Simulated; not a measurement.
Geometry relaxation of BHF

BHF, multiplicity 2, computed with wB97X-V/def2-SVP, UKS.

Figures and captions count atoms from 1; the log counts them from 0 in places.

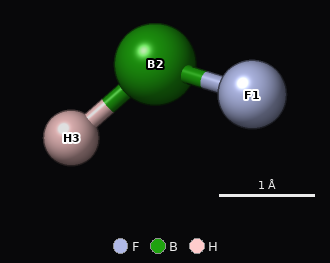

Fig. 1: The structure as given in the input (ball-and-stick view, seen at a tilt; atoms are numbered from 1 in the order of the input). Bond lengths as drawn: B–F 1.31 Å and B–H 1.19 Å.

### The input
```yaml
crystal:
  periodic: [false, false, false]
  atoms:
    - {symbol: F, position_ang: [1.154300, 0.456900, -0.361900]}
    - {symbol: B, position_ang: [-0.001900, -0.031000, 0.025200]}
    - {symbol: H, position_ang: [-0.057000, -0.954600, 0.775600]}
basis:
  gaussian:
    orbitals: def2-SVP
magnetization:
  spin_polarized: true
  initial_magnetization: 1
hamiltonian:
  xc: {name: wB97X-V}
total_charge: 0
relax: {}
```

Machine: 1 thread of Intel Xeon @ 2.50GHz (Skylake/Cascade Lake), 32 GiB of memory available, shared host.

Launch command:
```bash
dft run run.yaml --threads 1 --pin off --max-ram 3480MiB --events-out events.jsonl --progress --plain --runs-dir runs
```

### Log
```
The last accepted step is kept in runs//last_step.txt (removed where the run ends without a failure and the disk answers)
Functional definition: wB97X-V
  name "wB97X-V"
  parameter omega = 0.3/bohr
  parameter cx = 0.167
  parameter cx1 = 0.603
  parameter cx2 = 1.194
  parameter css0 = 0.556
  parameter css1 = -0.257
  parameter cos0 = 1.219
  parameter cos1 = -1.850
  parameter b = 6.0
  parameter c = 0.01
  exchange = spin_sum(e_x_unif_sr(omega)*poly(b97_u_x, 1 - cx, cx1, cx2)) + cx*exact_x_sr(omega) + exact_x_lr(omega)
  correlation = spin_sum(e_c_pw_same_spin*poly(b97_u_same, css0, css1))
      + integral(e_c_pw_opposite_spin*poly(b97_u_opposite, cos0, cos1)) + vv10(b, c)
358 factors; integrals over basis functions are off by at most 5.1e-4 eV
97 factors; integrals over basis functions are off by at most 1.6e-6 eV
mean field evaluation 1: about -3403.3496 eV, gradient 1.6e1 eV
mean field evaluation 2: about -3403.4073 eV, gradient 1.8e1 eV
mean field evaluation 4: about -3404.3605 eV, gradient 3.5e-1 eV
mean field evaluation 8: about -3404.3628 eV, gradient 5.3e-3 eV
mean field evaluation 16: about -3404.3628 eV, gradient 2.0e-5 eV
mean field -3404.36279435 eV, -125.1080251323 hartree, gradient 2.0e-5 eV, S^2 0.751063; 0 other end points of the search recorded, 0 dependent functions left out
the calculation of the forces begins
reference -3404.36279417 eV, -125.1080251257 hartree; 8, 7 occupied and 25, 26 virtual orbitals, 358 factors
relax step   1: F+E_penalty+E_count = -3404.36279435 eV  Δ(F+E_penalty+E_count) = +0.000e0 eV  max|allowed force component| = 5.994e-1 eV/Å  Δτ_max = 0.0000 Å  (27 SCF iters, accepted)
these checks for a lower state are left out or cut short: starts, cluster_reference, orbital_swaps, neighbouring_geometries, increment
358 factors; integrals over basis functions are off by at most 5.5e-4 eV
97 factors; integrals over basis functions are off by at most 1.6e-6 eV
mean field -3404.37193697 eV, -125.1083611174 hartree, gradient 6.3e-5 eV, S^2 0.751101; 0 other end points of the search recorded, 0 dependent functions left out
the calculation of the forces begins
reference -3404.37193678 eV, -125.1083611106 hartree; 8, 7 occupied and 25, 26 virtual orbitals, 358 factors
relax step   2: F+E_penalty+E_count = -3404.37193697 eV  Δ(F+E_penalty+E_count) = -9.143e-3 eV  max|allowed force component| = 1.985e-1 eV/Å  Δτ_max = 0.0127 Å  (28 SCF iters, accepted)
these checks for a lower state are left out or cut short: starts, cluster_reference, orbital_swaps, neighbouring_geometries, increment
358 factors; integrals over basis functions are off by at most 5.7e-4 eV
97 factors; integrals over basis functions are off by at most 1.6e-6 eV
mean field -3404.37297499 eV, -125.1083992641 hartree, gradient 2.2e-5 eV, S^2 0.751122; 0 other end points of the search recorded, 0 dependent functions left out
the calculation of the forces begins
reference -3404.37297480 eV, -125.1083992571 hartree; 8, 7 occupied and 25, 26 virtual orbitals, 358 factors
relax step   3: F+E_penalty+E_count = -3404.37297499 eV  Δ(F+E_penalty+E_count) = -1.038e-3 eV  max|allowed force component| = 7.943e-3 eV/Å  Δτ_max = 0.0045 Å  (25 SCF iters, accepted)
358 factors; integrals over basis functions are off by at most 5.7e-4 eV
97 factors; integrals over basis functions are off by at most 1.6e-6 eV
mean field evaluation 32: about -3403.3598 eV, gradient 1.6e1 eV
```

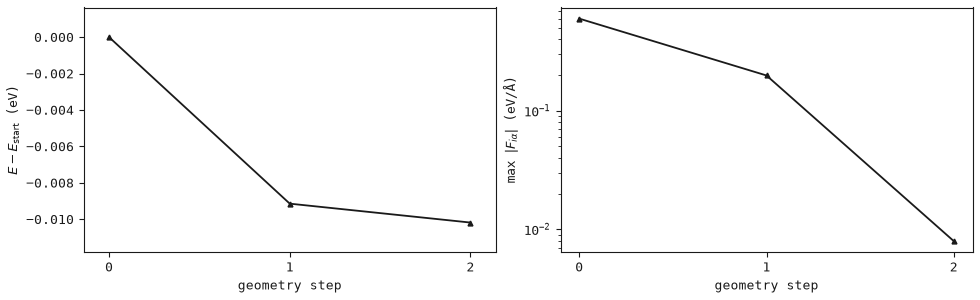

Fig. 2: Progress of the relaxation, step by step (the first geometry is step 0 here and step 1 in the log).

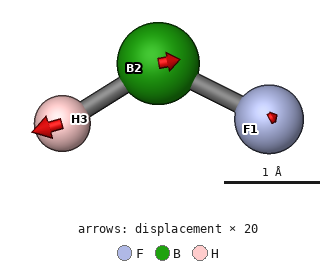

Fig. 3: The starting structure with the displacements as red arrows, magnified 20 times (ball-and-stick view, seen at a tilt). The two geometries are laid on each other by the best rigid fit. H3 moves most after the best rigid fit: 0.017 Å. By element the largest moves are H 0.017 Å, B 0.012 Å, F 0.005 Å. Distances before and after: B2–H3 1.191 → 1.219 Å, F1–B2 1.313 → 1.307 Å. After 2 geometry steps the energy has fallen by 0.010 eV. The largest force component goes from 0.6 to 0.0079 eV/Å. (Atoms are counted from 1 in the order of the input.)

```
mean field -3404.37297499 eV, -125.1083992641 hartree, gradient 2.2e-5 eV, S^2 0.751122; 1 other end points of the search recorded, 0 dependent functions left out
the calculation of the forces begins
reference -3404.37297480 eV, -125.1083992571 hartree; 8, 7 occupied and 25, 26 virtual orbitals, 358 factors
Total energy: -3404.37297480 eV, -125.1083992571 hartree
Atom 0 at     1.154798     0.460947    -0.365186 Å, force    -0.005518    -0.003393     0.002713 eV/Å
Atom 1 at     0.003086    -0.022389     0.018241 Å, force     0.004521     0.007943    -0.006420 eV/Å
Atom 2 at    -0.062484    -0.967258     0.785845 Å, force     0.000996    -0.004550     0.003707 eV/Å
Dipole moment:     0.010111    -0.082182     0.066895 e Å
```

### Trajectory as extended XYZ (Å, eV, eV/Å), 3 frames, from step=1 to step=3
```
3
Properties=species:S:1:pos:R:3:forces:R:3 step=1 energy=-3404.36279
F     1.1543    0.4569   -0.3619   -0.2557  -0.0840   0.0662
B    -0.0019   -0.0310    0.0252    0.3164   0.5994  -0.4847
H    -0.0570   -0.9546    0.7756   -0.0607  -0.5154   0.4185
3
Properties=species:S:1:pos:R:3:forces:R:3 step=2 energy=-3404.37194
F     1.1552    0.4605   -0.3648   -0.1264  -0.0517   0.0410
B     0.0016   -0.0253    0.0206    0.1381   0.1985  -0.1603
H    -0.0615   -0.9639    0.7831   -0.0118  -0.1469   0.1193
3
Properties=species:S:1:pos:R:3:forces:R:3 step=3 energy=-3404.37298
F     1.1548    0.4609   -0.3652   -0.0055  -0.0034   0.0027
B     0.0031   -0.0224    0.0182    0.0045   0.0079  -0.0064
H    -0.0625   -0.9673    0.7858    0.0010  -0.0046   0.0037
```

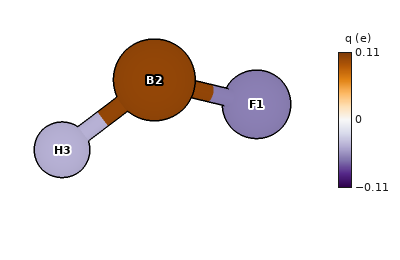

Fig. 4: Mulliken charges, as the colour of each atom (ball-and-stick view, seen at a tilt; atoms are numbered from 1 in the order of the input). By element: F −0.06, B +0.10 and H −0.04 e.

### Key numbers

```csv
quantity,value
outcome,converged
total energy,−125.108399 hartree
basis functions,33
largest force,0.011 eV/Å
⟨S²⟩,0.751
SCF solution under orbital rotations,stable
dipole moment,0.51 D
wall time,9 s
peak memory,0.15 GiB
```
